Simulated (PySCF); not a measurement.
C4H7NO2Si (SMILES O=C(O)C#CCN[SiH3])

Input

```
{"job": {"kind": "nmr", "xc": "PBE0", "basis": "pcSseg-1"}, "charge": 0, "multiplicity": 1}
O      3.952378     1.565505    -0.780360
C      3.251403     0.680927    -0.363076
O      3.729472    -0.435451     0.206007
C      1.816117     0.682526    -0.407263
C      0.618054     0.755390    -0.501746
C     -0.830091     0.762940    -0.519196
N     -1.369494    -0.358180     0.212296
Si    -2.841693    -1.149588    -0.184748
H      4.699030    -0.410461     0.216586
H     -1.170361     0.695477    -1.556663
H     -1.172266     1.730931    -0.115959
H     -1.023601    -0.394478     1.158422
H     -4.041047    -0.314384    -0.002312
H     -2.740431    -1.504116    -1.601252
H     -2.881884    -2.299049     0.711695
```

Launched as:

```sh
OMP_NUM_THREADS=1 python probes_run.py task.json out
```

Geometry: GFN2-xTB.

These are results of PBE0/pcSseg-1, SCF density, gas phase, non-relativistic in PySCF 2.14.0, not measurements.

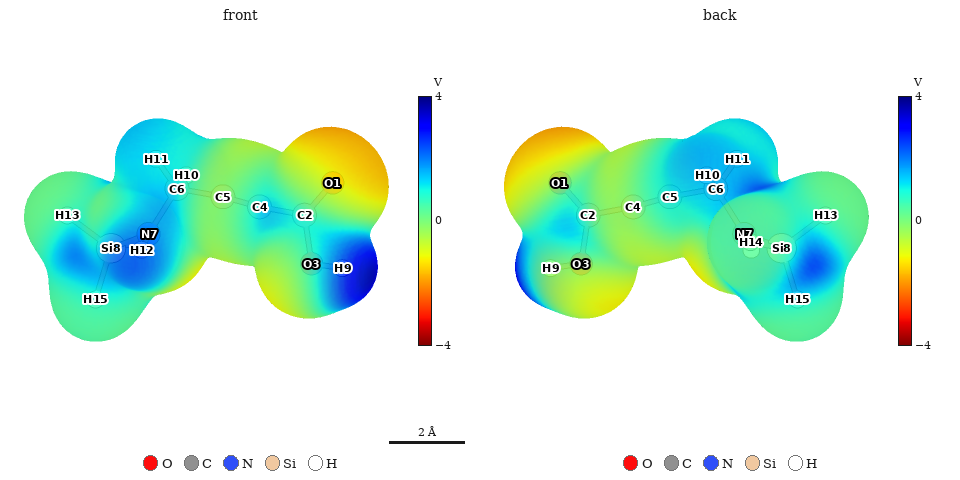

Figure 1. The molecular electrostatic potential painted on the density surface at 0.004 e/bohr³, seen from the front and from behind; red is negative and blue positive.

> Where is the surface potential most negative and most positive?

The most negative region (about −1.9 V) lies over O1, the most positive (about +3.5 V) over H9. O1 is a likely acceptor of a hydrogen bond.

> How polar is the molecule by this calculation?

Its dipole moment is 2.11 D.

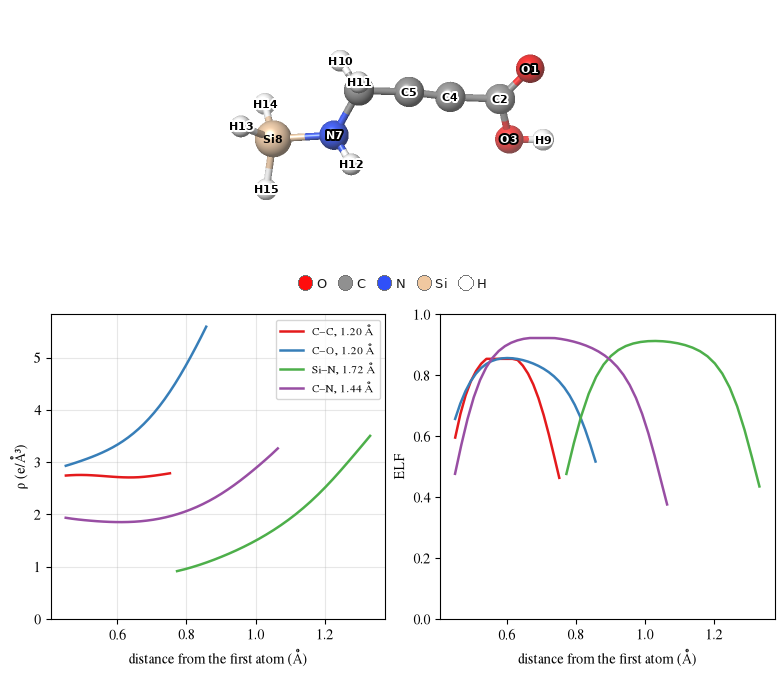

Figure 2. Total electron density and ELF along straight lines between neighbouring atoms. The curves leave out the atomic cores. The structure is drawn too.

> Compare the contacts.

C–C (1.20 Å): ρ at the midpoint is about 2.7 e/Å³; the ELF peaks at about 0.85 between the atoms (a short, multiple covalent bond).
C–O (1.20 Å): the density is about 3.3 e/Å³ at the midpoint; the ELF peaks at about 0.85 between the atoms; a short, multiple covalent bond.
Si–N (1.72 Å): ρ at the midpoint is about 1.1 e/Å³; the ELF peaks at about 0.90 between the atoms; a polar covalent bond.
C–N (1.44 Å): ρ is about 1.9 e/Å³ halfway; the ELF peaks at about 0.90 between the atoms (a covalent bond).

The PBE0/pcSseg-1 NMR shielding run behind this (15 atoms in its input) took 59 s of wall time on one thread of Arm Neoverse N1, with a peak memory of 0.77 GiB. The host was shared with other jobs.
